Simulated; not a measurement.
# Atoms in SrZrO₃

SrZrO₃, cubic, space group Pm3̄m (No. 221), with a = 4.130 Å. The picture shows the structure after relaxing cell and atoms with PBEsol.

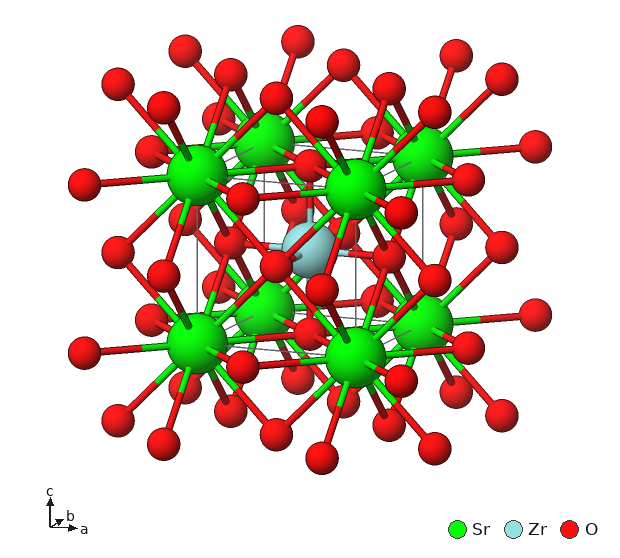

The frame is the conventional cell. Atoms beyond the cell are drawn where they complete the neighbours of those inside.

Around each Sr lie twelve O, at the corners of a regular cuboctahedron, 2.92 Å away. Around each Zr lie six O, at the corners of a regular octahedron, 2.06 Å away. The SrO₁₂ cuboctahedra share faces and corners with one another. The ZrO₆ octahedra share corners with one another. Each O is bound to four Sr and two Zr. The bonds link all atoms into one three-dimensional net.

The conventional cell holds 1 formula unit in 70.4 Å³, which makes a density of 5.35 g/cm³. The structure was constructed for the calculation and doesn't come from an experiment.

Measured cost: 1.9 s on 4 threads of Arm Neoverse V1, shared host (cell relaxation, PBEsol, SrZrO3, 5 atoms, k-mesh 6×6×6, cutoff 420 eV).
